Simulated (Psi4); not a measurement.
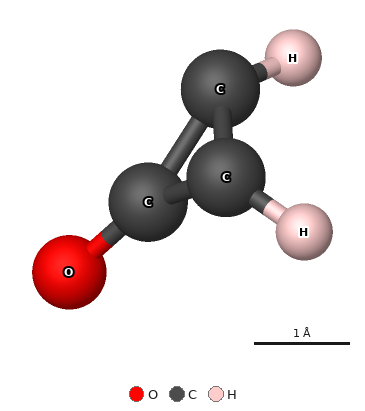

The input geometry (ball-and-stick view, seen at a tilt). Bond lengths as drawn: C–C 1.41 to 1.49 Å, C–H 1.09 Å and C–O 1.24 Å.

# Field calculation, with input and output: C3H2O (charge −1)

The run: field calculation of C3H2O, charge −1, multiplicity 2, SMILES [O-][C]1C=C1. Method and program: MP2/aug-pcseg-2, UHF, in an applied electric field (Psi4 1.11).

The geometry comes from this level: GFN2-xTB.

Input (run.py):
```python
import psi4

psi4.set_memory(1600000000)
psi4.set_num_threads(1)
psi4.core.set_output_file('c3h2o.out', False)

with open('c3h2o.xyz') as f:
    atoms = ''.join(f.readlines()[2:])
mol = psi4.geometry('-1 2\n' + atoms + 'symmetry c1\nno_reorient\nno_com')

psi4.set_options({
    'basis': 'aug-pcseg-2',
    'reference': 'uhf',
    'freeze_core': True,
    'mp2_type': 'df',
    'perturb_h': True,
    'perturb_with': 'dipole',
    'perturb_dipole': [0.0, 0.0, 0.005],
    'guess': 'sad',
    'level_shift': 0.5,
    'maxiter': 50,
})

E, wfn = psi4.energy('mp2', molecule=mol, return_wfn=True)
print(f'total energy {E:.8f} hartree = {E * 27.211386:.5f} eV')
```

File c3h2o.xyz:
```
6
C3H2O
O      0.414620    -1.583530     1.109650
C      0.070660    -0.676800     0.340290
C      0.291900     0.022300    -0.866390
C     -0.838520     0.357820     0.037090
H      1.152460     0.608270    -1.201790
H     -1.091120     1.271950     0.581150
```

Command:
```bash
python run.py
```

The program's output:
```
SCF Algorithm Type (re)set to DF.

   => Loading Basis Set <=

    Name: AUG-PCSEG-2
    Role: ORBITAL
    Keyword: BASIS

         ---------------------------------------------------------
                                   SCF
                              UHF Reference
                        1 Threads,   1525 MiB Core
         ---------------------------------------------------------

  ==> Geometry <==

    Molecular point group: c1
    Full point group: C1

    Geometry (in Angstrom), charge = -1, multiplicity = 2:

       Center              X                  Y                   Z               Mass
    ------------   -----------------  -----------------  -----------------  -----------------
         O            0.414620000000    -1.583530000000     1.109650000000    15.994914619570
         C            0.070660000000    -0.676800000000     0.340290000000    12.000000000000
         C            0.291900000000     0.022300000000    -0.866390000000    12.000000000000
         C           -0.838520000000     0.357820000000     0.037090000000    12.000000000000
         H            1.152460000000     0.608270000000    -1.201790000000     1.007825032230
         H           -1.091120000000     1.271950000000     0.581150000000     1.007825032230

  Running in c1 symmetry.

  Rotational constants: A =      0.83527  B =      0.21540  C =      0.18072 [cm^-1]
  Rotational constants: A =  25040.84140  B =   6457.47012  C =   5417.77979 [MHz]
  Nuclear repulsion =   94.379466413749384

  Charge       = -1
  Multiplicity = 2
  Electrons    = 29
  Nalpha       = 15
  Nbeta        = 14

  ==> Algorithm <==

  SCF Algorithm Type is DF.
  DIIS enabled.
  MOM disabled.
  Fractional occupation disabled.
  Guess Type is SAD.
  Energy threshold   = 1.00e-08
  Density threshold  = 1.00e-08
  Integral threshold = 1.00e-12

  ==> Primary Basis <==

  Basis Set: AUG-PCSEG-2
    Blend: AUG-PCSEG-2
    Number of shells: 74
    Number of basis functions: 230
    Number of Cartesian functions: 270
    Spherical Harmonics?: true
    Max angular momentum: 3

   => Loading Basis Set <=

    Name: (AUG-PCSEG-2 AUX)
    Role: JKFIT
    Keyword: DF_BASIS_SCF

  ==> Integral Setup <==

  DFHelper Memory: AOs need 0.145 GiB; user supplied 1.118 GiB.
  SCF_SUBTYPE=INCORE selected. In-core MEM_DF algorithm will be used.
  Using in-core AOs.

  ==> MemDFJK: Density-Fitted J/K Matrices <==

    J tasked:                   Yes
    K tasked:                   Yes
    wK tasked:                   No
    Memory [MiB]:              1144
    Algorithm:                 Core
    Schwarz Cutoff:           1E-12
    Mask sparsity (%):       0.1928
    Fitting Condition:        1E-10

   => Auxiliary Basis Set <=

  Basis Set: (AUG-PCSEG-2 AUX)
    Blend: DEF2-UNIVERSAL-JKFIT
    Number of shells: 112
    Number of basis functions: 338
    Number of Cartesian functions: 400
    Spherical Harmonics?: true
    Max angular momentum: 4

  Perturbing V by 0.005000 mu(z).
  Minimum eigenvalue in the overlap matrix is 3.1778515908E-06.
  Reciprocal condition number of the overlap matrix is 2.5547350502E-07.
    Using symmetric orthogonalization.

  ==> Pre-Iterations <==

  SCF Guess: Superposition of Atomic Densities via on-the-fly atomic UHF (no occupation information).

   -------------------------
    Irrep   Nso     Nmo
   -------------------------
     A        230     230
   -------------------------
    Total     230     230
   -------------------------

  ==> Iterations <==

                           Total Energy        Delta E     RMS |[F,P]|

   @DF-UHF iter SAD:  -188.65984695677557   -1.88660e+02   0.00000e+00
   @DF-UHF iter   1:  -189.40397131529653   -7.44124e-01   2.39853e-03 DIIS/ADIIS
   @DF-UHF iter   2:  -189.52162823443047   -1.17657e-01   1.38373e-03 DIIS/ADIIS
   @DF-UHF iter   3:  -189.56082509195357   -3.91969e-02   2.31383e-04 DIIS/ADIIS
   @DF-UHF iter   4:  -189.56331023931455   -2.48515e-03   1.26554e-04 DIIS/ADIIS
   @DF-UHF iter   5:  -189.56436279113217   -1.05255e-03   5.24243e-05 DIIS
   @DF-UHF iter   6:  -189.56477894391958   -4.16153e-04   2.88387e-05 DIIS
   @DF-UHF iter   7:  -189.56493798678625   -1.59043e-04   1.48881e-05 DIIS
   @DF-UHF iter   8:  -189.56498013913733   -4.21524e-05   8.54086e-06 DIIS
   @DF-UHF iter   9:  -189.56499215032989   -1.20112e-05   3.99387e-06 DIIS
   @DF-UHF iter  10:  -189.56499473041356   -2.58008e-06   1.88942e-06 DIIS
   @DF-UHF iter  11:  -189.56499531566215   -5.85249e-07   9.58758e-07 DIIS
   @DF-UHF iter  12:  -189.56499546499347   -1.49331e-07   4.62538e-07 DIIS
   @DF-UHF iter  13:  -189.56499549999870   -3.50052e-08   1.94383e-07 DIIS
   @DF-UHF iter  14:  -189.56499550423192   -4.23321e-09   1.01736e-07 DIIS
   @DF-UHF iter  15:  -189.56499550548102   -1.24911e-09   4.16975e-08 DIIS
   @DF-UHF iter  16:  -189.56499550570680   -2.25782e-10   1.79842e-08 DIIS
   @DF-UHF iter  17:  -189.56499550573707   -3.02691e-11   1.02725e-08 DIIS
   @DF-UHF iter  18:  -189.56499550574830   -1.12266e-11   4.14351e-09 DIIS
  Energy and wave function converged.

  ==> Post-Iterations <==

   @Spin Contamination Metric:   8.837124474E-02
   @S^2 Expected:                7.500000000E-01
   @S^2 Observed:                8.383712447E-01
   @S   Expected:                5.000000000E-01
   @S   Observed:                5.000000000E-01

    Orbital Energies [Eh]
    ---------------------

    Alpha Occupied:

       1A    -20.298391     2A    -11.097822     3A    -11.018742
       4A    -11.017861     5A     -1.130719     6A     -0.931846
       7A     -0.596732     8A     -0.514605     9A     -0.437676
      10A     -0.363927    11A     -0.353462    12A     -0.260019
      13A     -0.202088    14A     -0.177254    15A     -0.074000

    Alpha Virtual:

      16A      0.100959    17A      0.121046    18A      0.137818
      19A      0.151958    20A      0.163791    21A      0.169901
      22A      0.182301    23A      0.192399    24A      0.197529
      25A      0.208032    26A      0.218897    27A      0.233473
      28A      0.251848    29A      0.269192    30A      0.273418
      31A      0.277058    32A      0.291667    33A      0.295993
      34A      0.304880    35A      0.315027    36A      0.322129
      37A      0.334773    38A      0.348329    39A      0.369004
      40A      0.382445    41A      0.396078    42A      0.407877
      43A      0.411836    44A      0.422017    45A      0.431188
      46A      0.441994    47A      0.447938    48A      0.456398
      49A      0.465224    50A      0.472488    51A      0.484652
      52A      0.486613    53A      0.493215    54A      0.500974
      55A      0.520524    56A      0.527880    57A      0.539648
      58A      0.543935    59A      0.551537    60A      0.557874
      61A      0.579627    62A      0.589700    63A      0.597573
      64A      0.608433    65A      0.616717    66A      0.627185
      67A      0.633148    68A      0.637422    69A      0.669811
      70A      0.675487    71A      0.686707    72A      0.695401
      73A      0.721502    74A      0.735147    75A      0.742588
      76A      0.751337    77A      0.761457    78A      0.763093
      79A      0.772152    80A      0.782051    81A      0.785752
      82A      0.788152    83A      0.798320    84A      0.807313
      85A      0.825077    86A      0.835563    87A      0.854376
      88A      0.859071    89A      0.865684    90A      0.874544
      91A      0.889269    92A      0.894215    93A      0.898856
      94A      0.913591    95A      0.918336    96A      0.932400
      97A      0.949855    98A      0.958067    99A      0.970072
     100A      0.979389   101A      0.983230   102A      1.019822
     103A      1.021109   104A      1.031450   105A      1.043768
     106A      1.047475   107A      1.088708   108A      1.135481
     109A      1.143177   110A      1.146553   111A      1.166170
     112A      1.190792   113A      1.208673   114A      1.218790
     115A      1.261738   116A      1.304805   117A      1.321826
     118A      1.387727   119A      1.407015   120A      1.439851
     121A      1.490384   122A      1.518471   123A      1.572359
     124A      1.581568   125A      1.650231   126A      1.671632
     127A      1.705570   128A      1.713827   129A      1.754870
     130A      1.801875   131A      1.886413   132A      1.898411
     133A      1.962924   134A      1.995042   135A      2.045538
     136A      2.057360   137A      2.077389   138A      2.097300
     139A      2.119406   140A      2.198442   141A      2.207625
     142A      2.256241   143A      2.272312   144A      2.309265
     145A      2.373419   146A      2.404098   147A      2.453470
     148A      2.466415   149A      2.482570   150A      2.517284
     151A      2.530350   152A      2.651863   153A      2.710698
     154A      2.728867   155A      2.789140   156A      3.001044
     157A      3.106853   158A      3.117188   159A      3.256412
     160A      3.428166   161A      3.513804   162A      3.649601
     163A      3.671480   164A      3.721506   165A      3.767987
     166A      3.787768   167A      3.847074   168A      3.938378
     169A      4.043791   170A      4.065503   171A      4.199523
     172A      4.262271   173A      4.332424   174A      4.353727
     175A      4.357720   176A      4.394656   177A      4.429125
     178A      4.576283   179A      4.590190   180A      4.633362
     181A      4.685850   182A      4.700776   183A      4.737567
     184A      4.747368   185A      4.781564   186A      4.808513
     187A      4.822395   188A      4.827992   189A      4.899952
     190A      4.939449   191A      4.949038   192A      4.966764
     193A      4.994870   194A      5.009625   195A      5.052810
     196A      5.104922   197A      5.124820   198A      5.205042
     199A      5.226846   200A      5.252215   201A      5.294626
     202A      5.301334   203A      5.417417   204A      5.467627
     205A      5.533784   206A      5.606142   207A      5.668429
     208A      5.672703   209A      5.812459   210A      5.819563
     211A      5.961193   212A      6.105248   213A      6.173812
     214A      6.213765   215A      6.359930   216A      6.418658
     217A      6.453858   218A      6.514810   219A      6.616688
     220A      6.643401   221A      6.771513   222A      6.793859
     223A      7.052954   224A      7.057755   225A      7.314992
     226A      7.438226   227A      7.452778   228A      8.139309
     229A      8.727355   230A      8.808308

    Beta Occupied:

       1A    -20.303366     2A    -11.100942     3A    -11.003002
       4A    -11.001016     5A     -1.141007     6A     -0.918044
       7A     -0.547719     8A     -0.500125     9A     -0.438064
      10A     -0.360413    11A     -0.340831    12A     -0.243024
      13A     -0.166226    14A     -0.128574

    Beta Virtual:

      15A      0.101107    16A      0.121067    17A      0.137961
      18A      0.151688    19A      0.163904    20A      0.169812
      21A      0.182124    22A      0.191335    23A      0.197579
      24A      0.208074    25A      0.219360    26A      0.234152
      27A      0.252947    28A      0.270136    29A      0.273538
      30A      0.277026    31A      0.289792    32A      0.293291
      33A      0.300808    34A      0.306083    35A      0.315408
      36A      0.328323    37A      0.347817    38A      0.368736
      39A      0.374617    40A      0.383729    41A      0.396781
      42A      0.409518    43A      0.415652    44A      0.433539
      45A      0.440276    46A      0.447244    47A      0.450631
      48A      0.460540    49A      0.465978    50A      0.473403
      51A      0.488138    52A      0.492853    53A      0.494485
      54A      0.504013    55A      0.521861    56A      0.528735
      57A      0.544294    58A      0.548671    59A      0.555628
      60A      0.560168    61A      0.591026    62A      0.593755
      63A      0.603982    64A      0.612115    65A      0.623784
      66A      0.633318    67A      0.634609    68A      0.641733
      69A      0.674079    70A      0.684538    71A      0.687689
      72A      0.699275    73A      0.729145    74A      0.736445
      75A      0.743978    76A      0.755604    77A      0.765598
      78A      0.769574    79A      0.778930    80A      0.784237
      81A      0.791333    82A      0.794830    83A      0.802940
      84A      0.811517    85A      0.836677    86A      0.840270
      87A      0.857047    88A      0.862147    89A      0.874875
      90A      0.879919    91A      0.895800    92A      0.899155
      93A      0.906122    94A      0.917943    95A      0.920303
      96A      0.941782    97A      0.953733    98A      0.959378
      99A      0.975355   100A      0.987031   101A      0.991457
     102A      1.022445   103A      1.032751   104A      1.045015
     105A      1.048162   106A      1.055707   107A      1.089448
     108A      1.138692   109A      1.153768   110A      1.156468
     111A      1.168818   112A      1.201033   113A      1.211832
     114A      1.221114   115A      1.264318   116A      1.302937
     117A      1.322395   118A      1.389549   119A      1.409265
     120A      1.441655   121A      1.495068   122A      1.533475
     123A      1.578370   124A      1.587382   125A      1.661189
     126A      1.681238   127A      1.716044   128A      1.725345
     129A      1.766229   130A      1.817078   131A      1.893609
     132A      1.918561   133A      1.971793   134A      2.009883
     135A      2.060191   136A      2.069654   137A      2.101660
     138A      2.102830   139A      2.127859   140A      2.207265
     141A      2.210161   142A      2.270195   143A      2.297895
     144A      2.330429   145A      2.381627   146A      2.409933
     147A      2.453063   148A      2.478084   149A      2.488951
     150A      2.534479   151A      2.535711   152A      2.661610
     153A      2.715006   154A      2.731805   155A      2.794970
     156A      2.998451   157A      3.106599   158A      3.118645
     159A      3.267386   160A      3.426420   161A      3.514015
     162A      3.651108   163A      3.683599   164A      3.738047
     165A      3.773684   166A      3.795887   167A      3.859720
     168A      3.945697   169A      4.055320   170A      4.069934
     171A      4.216608   172A      4.266614   173A      4.339605
     174A      4.355207   175A      4.369039   176A      4.401454
     177A      4.435778   178A      4.582635   179A      4.597868
     180A      4.636511   181A      4.688680   182A      4.709130
     183A      4.744503   184A      4.745493   185A      4.789613
     186A      4.811301   187A      4.832852   188A      4.838152
     189A      4.903529   190A      4.945717   191A      4.959034
     192A      4.966591   193A      4.995514   194A      5.026601
     195A      5.068671   196A      5.117132   197A      5.135738
     198A      5.208514   199A      5.234386   200A      5.254250
     201A      5.297733   202A      5.306920   203A      5.421520
     204A      5.475349   205A      5.539566   206A      5.613876
     207A      5.672576   208A      5.676959   209A      5.816428
     210A      5.826777   211A      5.964330   212A      6.110117
     213A      6.176774   214A      6.217706   215A      6.363505
     216A      6.423172   217A      6.457734   218A      6.520592
     219A      6.620335   220A      6.645928   221A      6.778672
     222A      6.795115   223A      7.043472   224A      7.046574
     225A      7.314710   226A      7.431996   227A      7.451242
     228A      8.137907   229A      8.732688   230A      8.809566

    Final Occupation by Irrep:
              A
    DOCC [    14 ]
    SOCC [     1 ]
    NA   [    15 ]
    NB   [    14 ]

  @DF-UHF Final Energy:  -189.56499550574830

   => Energetics <=

    Nuclear Repulsion Energy =             94.3794664137493839
    One-Electron Energy =                -451.2214257816635836
    Two-Electron Energy =                 167.2769638621659283
    Total Energy =                       -189.5649955057482998

  UHF NO Occupations:
  HONO-2 :   13  A 1.9988817
  HONO-1 :   14  A 1.9581217
  HONO-0 :   15  A 1.0000000
  LUNO+0 :   16  A 0.0418783
  LUNO+1 :   17  A 0.0011183
  LUNO+2 :   18  A 0.0007214
  LUNO+3 :   19  A 0.0005573

Computation Completed

Properties will be evaluated at   0.000000,   0.000000,   0.000000 [a0]

Properties computed using the SCF density matrix

 Multipole Moments:

 ------------------------------------------------------------------------------------
     Multipole            Electronic (a.u.)      Nuclear  (a.u.)        Total (a.u.)
 ------------------------------------------------------------------------------------

 L = 1.  Multiply by 2.5417464519 to convert [e a0] to [Debye]
 Dipole X            :         -0.7609708            0.9874575            0.2264866
 Dipole Y            :         25.5031431          -23.7502669            1.7528762
 Dipole Z            :        -10.7281028           10.0580673           -0.6700355
 Magnitude           :                                                    1.8901901

 ------------------------------------------------------------------------------------

	total time  =          8 seconds =       0.13 minutes

  //>>>>>>>>>>>>>>>>>>>>>>>>>>>>>>>>>>>//
  //               DFMP2               //
  //<<<<<<<<<<<<<<<<<<<<<<<<<<<<<<<<<<<//

   => Loading Basis Set <=

    Name: (AUG-PCSEG-2 AUX)
    Role: RIFIT
    Keyword: DF_BASIS_MP2

	 --------------------------------------------------------
	                          DF-MP2
	      2nd-Order Density-Fitted Moller-Plesset Theory
	              UMP2 Wavefunction,   1 Threads

	 --------------------------------------------------------

	 --------------------------------------------------------
	                 NBF =   230, NAUX =   446
	 --------------------------------------------------------
	   CLASS    FOCC     OCC    AOCC    AVIR     VIR    FVIR
	   ALPHA       4      15      11     215     215       0
	    BETA       4      14      10     216     216       0
	 --------------------------------------------------------

	-----------------------------------------------------------
	 ==================> DF-MP2 Energies <====================
	-----------------------------------------------------------
	 Reference Energy          =    -189.5649955057482998 [Eh]
	 Singles Energy            =      -0.0000000000000000 [Eh]
	 Same-Spin Energy          =      -0.1820917262033662 [Eh]
	 Opposite-Spin Energy      =      -0.5121288118720386 [Eh]
	 Correlation Energy        =      -0.6942205380754047 [Eh]
	 Total Energy              =    -190.2592160438236988 [Eh]
	-----------------------------------------------------------
	 ================> DF-SCS-MP2 Energies <==================
	-----------------------------------------------------------
	 SCS Same-Spin Scale       =       0.3333333333333333 [-]
	 SCS Opposite-Spin Scale   =       1.2000000000000000 [-]
	 SCS Same-Spin Energy      =      -0.0606972420677887 [Eh]
	 SCS Opposite-Spin Energy  =      -0.6145545742464463 [Eh]
	 SCS Correlation Energy    =      -0.6752518163142350 [Eh]
	 SCS Total Energy          =    -190.2402473220625438 [Eh]
	-----------------------------------------------------------

	total time  =          1 seconds =       0.02 minutes
```

Standard output:
```
total energy -190.25921604 hartree = -5177.21697 eV
```

Summary:

- outcome: converged
- total energy: −190.259216 hartree
- SCF energy: −189.564996 hartree
- MP2 energy: −190.259216 hartree
- correlation energy: −0.694221 hartree
- basis functions: 230
- ⟨S²⟩: 0.838
- hardware: 1 thread of AMD EPYC (Zen 3), 192 GiB of memory available, shared host
- wall time: 11 s
- peak memory: 0.39 GiB

Settings chosen away from the usual ones: guess set to sad; level_shift set to 0.5. ⟨S²⟩ is 0.84 against 0.75 for a pure state: the solution is spin-contaminated.
